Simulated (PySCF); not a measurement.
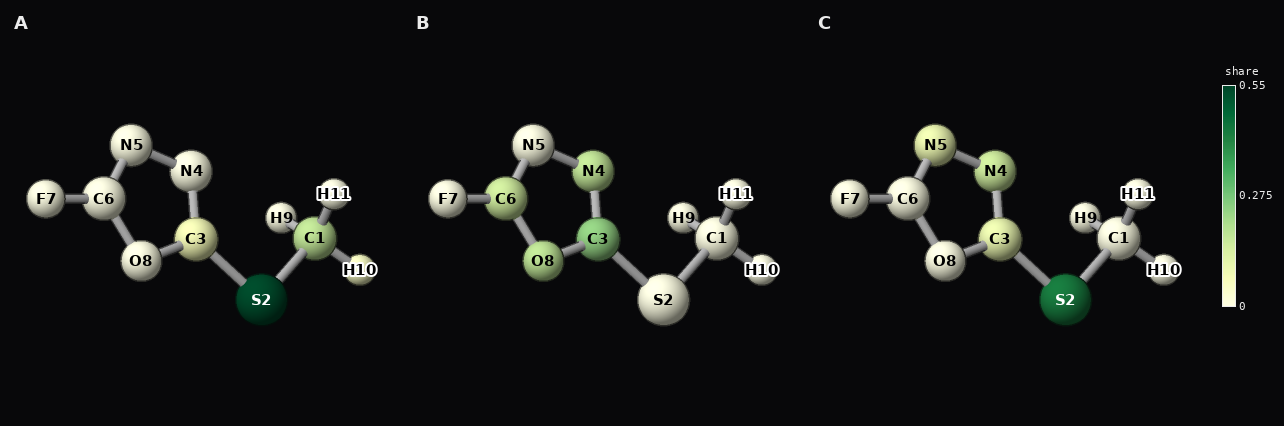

Each panel colours the atoms by their Löwdin share in one orbital (up to four of the largest shares; other atoms are shown as zero). The geometry was computed by an optimisation with GFN2-xTB. No frequency run is at hand to confirm it as a minimum. Level of theory: B3LYP/def2-SVPD (PySCF 2.14.0).

### The panels show the HOMO, LUMO, LUMO+1, in some order. Which is which?

A: LUMO+1, −0.43 eV; S2 0.54, C1 0.17, C3 0.07, H10 0.05
B: LUMO, −0.86 eV; C3 0.24, O8 0.18, N4 0.17, C6 0.15
C: HOMO, −6.88 eV; S2 0.43, N4 0.15, C3 0.10, N5 0.09

The TDDFT B3LYP/def2-SVPD run behind this (11 atoms in its input) needed 38 s on one thread of Arm Neoverse V1, with a peak memory of 0.85 GiB. The host was shared with other jobs.
